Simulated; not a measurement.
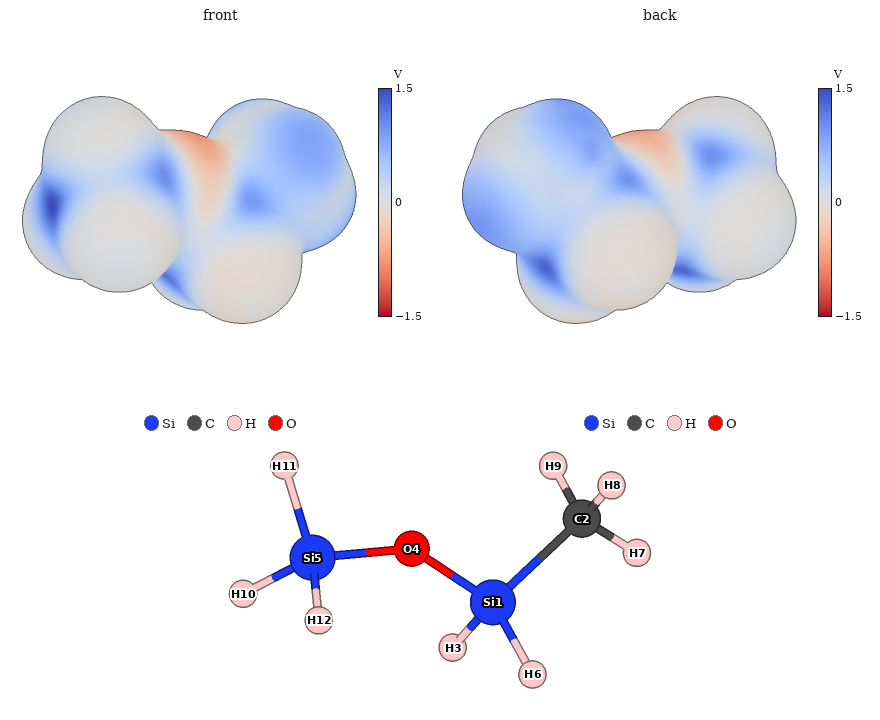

The picture shows: CH$_{8}$OSi$_{2}$. The electrostatic potential painted on the density surface at 0.002 e/bohr³, seen from the front and from behind; red is negative and blue positive. The bare structure is drawn below in the same view.

The product side of a reaction path; geometry: PBE0-D4/def2-TZVP.

Level of theory: RKS PBE0-D4/def2-TZVPP.

```yaml
atoms:
  - { symbol: Si, position_ang: [0.8062, -0.4791, -0.0948] }
  - { symbol: C, position_ang: [1.9682, 0.8818, 0.3972] }
  - { symbol: H, position_ang: [1.0738, -0.9205, -1.4920] }
  - { symbol: O, position_ang: [-0.7352, 0.0713, 0.0070] }
  - { symbol: Si, position_ang: [-2.3133, -0.2727, -0.2273] }
  - { symbol: H, position_ang: [0.9636, -1.6561, 0.8041] }
  - { symbol: H, position_ang: [3.0043, 0.5372, 0.3386] }
  - { symbol: H, position_ang: [1.7741, 1.2064, 1.4220] }
  - { symbol: H, position_ang: [1.8579, 1.7449, -0.2634] }
  - { symbol: H, position_ang: [-2.5554, -0.6539, -1.6442] }
  - { symbol: H, position_ang: [-3.1080, 0.9361, 0.1013] }
  - { symbol: H, position_ang: [-2.7363, -1.3952, 0.6515] }
```

Q: Describe the electrostatic potential map.

A: The most negative region (about −0.6 V, or −14 kcal/mol for a unit charge) lies over O4, the most positive (about +1.3 V, or +30 kcal/mol for a unit charge) over Si1 and Si5.

Run time: the PBE0-D4/def2-TZVPP run behind this (12 atoms in its input) needed 7 s on 4 threads of AMD EPYC. Command: `dft run in.yaml --threads 4 --pin off --events-out ev --progress --plain --max-ram 9574MiB`. The host was shared, so the time is rough. The program was a development build.
